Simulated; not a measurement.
CH₄BFO₂: several calculations on one system

## 1. Relaxation

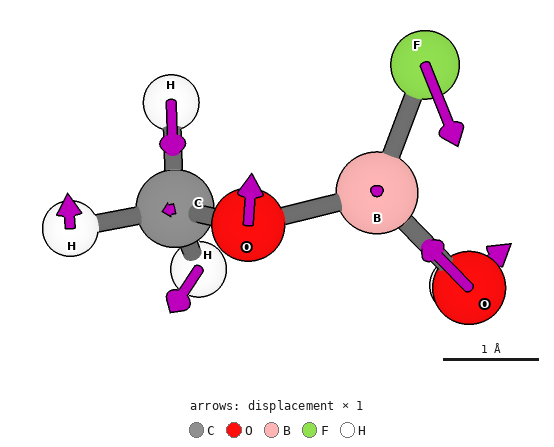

A relaxation of CH$_{4}$BFO$_{2}$. The starting structure is drawn; purple arrows show the displacements, at their true length. The two geometries are superimposed by the best rigid fit.

Style: ball-and-stick. Shown from a free direction.

The run was meant to prepare an end point of a later path (torsion) calculation, from a guessed geometry; whether the relaxed structure still is that end point isn't judged here.

These are results of an electronic-structure code, RKS PBE0-D4/def2-mTZVP, not measurements. Settings: no spin polarisation; force threshold 0.015 eV/Å; at most 40 steps.

> What did the optimiser do to the structure, and how much energy did it gain?

Over 28 accepted moves (30 points after the start) the energy falls by 191.8 kJ/mol. Largest force component: 4.6 eV/Å at the start, 0.0099 eV/Å at the end. The line search rejected the trial steps at points 12, 14 of the run, counted from 0. The forces were under the threshold at step 11 (counted from 0), but the run went on from there. The atom that moves furthest after the best rigid fit is the F atom (1.17 Å). Largest moves by element: F 1.17 Å, O 0.99 Å, H 0.86 Å, C 0.15 Å, B 0.11 Å. Near-neighbour distances that change, for instance: B–O 1.506 → 1.361 Å, B–F 1.448 → 1.338 Å, B–O 1.441 → 1.346 Å, C–H 1.165 → 1.089 Å. Among the angles between lasting bonds that change: C–O–B 106.5° → 120.2°, B–O–H 105.7° → 112.8°, H–C–H 102.5° → 109.2°. Among other motions, groups turn about B–O by about 90°, B–O by about 90°. Cost: 41 s on 2 threads of Intel(R) Xeon(R) 6975P-C (Granite Rapids), on a shared host, peak memory 0.24 GiB.

## 2. Relaxation

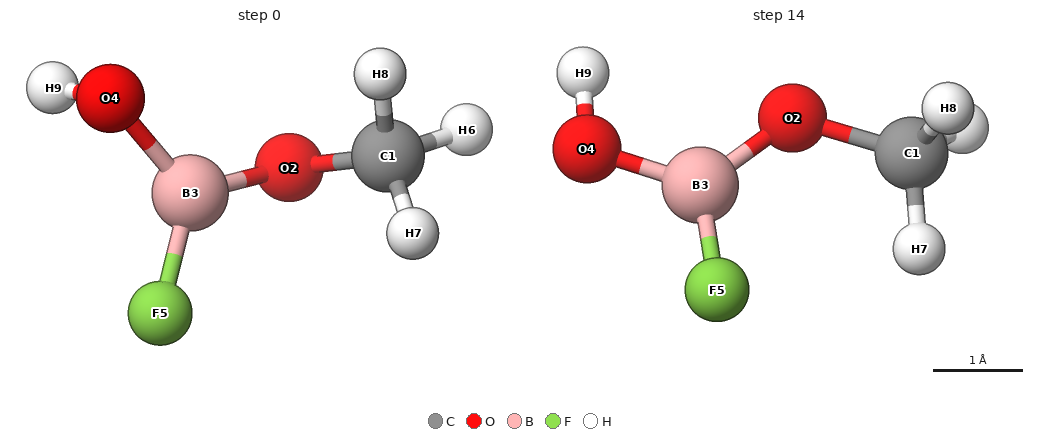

The structure of CH$_{4}$BFO$_{2}$ before (left) and after (right) a relaxation, at one scale.

Style: ball-and-stick. Shown face on.

The run was meant to prepare an end point of a later path (torsion) calculation, from a guessed geometry; whether the relaxed structure still is that end point isn't judged here.

These are results of RKS PBE0-D4/def2-mTZVP, not measurements.

The input:
```yaml
crystal:
  periodic: [false, false, false]
  atoms:
    - { symbol: C, position_ang: [-0.5813, 0.3911, -0.9712] }
    - { symbol: O, position_ang: [-1.0292, -0.0248, 0.287] }
    - { symbol: B, position_ang: [0.1438, -0.1821, 1.1088] }
    - { symbol: O, position_ang: [0.68826, 0.91762, 1.98256] }
    - { symbol: F, position_ang: [0.86539, -1.43646, 1.1561] }
    - { symbol: H, position_ang: [-1.5383, 0.5782, -1.6087] }
    - { symbol: H, position_ang: [0.0504, -0.3014, -1.4976] }
    - { symbol: H, position_ang: [-0.0925, 1.4486, -0.9318] }
    - { symbol: H, position_ang: [0.25941, 0.83421, 2.78035] }
basis:
  gaussian: { orbitals: def2-mTZVP }
hamiltonian:
  xc: pbe0
  dispersion: d4
relax:
  f_tol: 0.015
  max_steps: 40
output:
  orbitals: {}
```

Launched with:
```bash
dft run input.yaml --threads 2 --pin off --max-ram 3072MiB --backend cpu --events-out ev --progress --plain --runs-dir out
```

Question: What changed between the two?

Answer: After 13 accepted moves (14 points after the start) the energy has fallen by 44.7 kcal/mol. The largest force component goes from 5.5 to 0.0062 eV/Å. The line search rejected the trial step at point 12 of the run, counted from 0. O4 moves most after the best rigid fit: 0.92 Å. Largest moves by element: O 0.92 Å, H 0.70 Å, F 0.66 Å, B 0.24 Å, C 0.06 Å. Near-neighbour distances that change, for instance: B3–O4 1.506 → 1.355 Å, B3–F5 1.448 → 1.335 Å, O2–B3 1.441 → 1.354 Å, C1–H6 1.165 → 1.090 Å. Among the angles between lasting bonds that change: C1–O2–B3 106.5° → 122.0°, B3–O4–H9 105.7° → 112.0°, H6–C1–H8 102.5° → 108.8°. Among other motions, groups turn about B3–O4 by about 90°, O2–B3 by about 85°, C1–O2 by about 40°.

## 3. Path

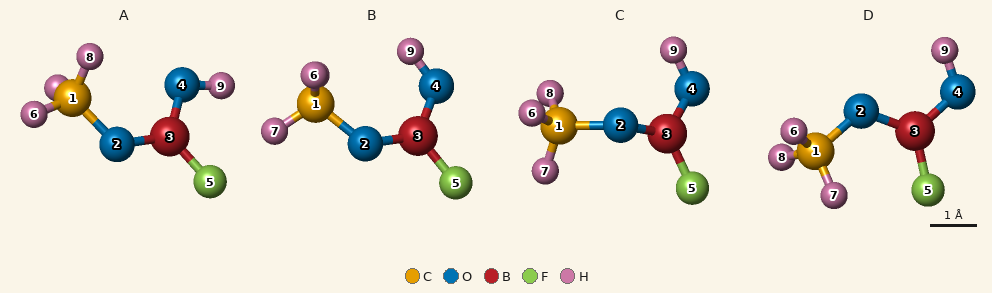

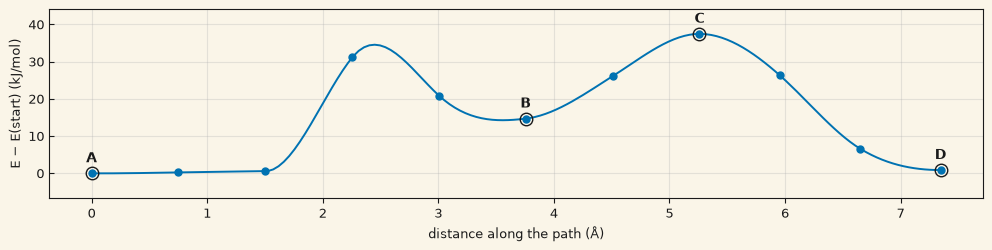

A search for the minimum-energy path of CH$_{4}$BFO$_{2}$ by the nudged elastic band. Images are numbered from 0 (start) to 10 (end). Frames A to D are images 0, 5, 7, 10. A ball-and-stick model, seen at a tilt.

Level of theory: RKS PBE0-D4/def2-mTZVP. Run with 9 movable images; climbing image; force threshold 0.05 eV/Å; iteration limit 60; starting path through a guess of the saddle point.

Describe the mechanism and the energy profile.

Answer. The highest point, image 7, lies 37.5 kJ/mol above the start and 36.6 kJ/mol above the end; the end is at +0.9 kJ/mol relative to the start. The profile has 2 maxima (images 3, 7) with a dip at image 5 (+14.7 kJ/mol), so the process runs in steps. The path has more than one stage, and so few images may leave a stage unresolved. No bond forms or breaks between the ends. Bond angles that change up to the highest image, for instance: O4–B3–F5 120.2° → 116.3°, C1–O2–B3 120.2° → 123.2°. The band converged in 16 iterations. The largest component of the band force went from 30 to 0.048 eV/Å. The climbing image converged on the top of the path. Its vibrational analysis gives one imaginary mode (144i cm⁻¹), as a transition state must have.

Cost: 2.9 min on 2 threads of Intel(R) Xeon(R) 6975P-C (Granite Rapids), on a shared host, peak memory 0.24 GiB.
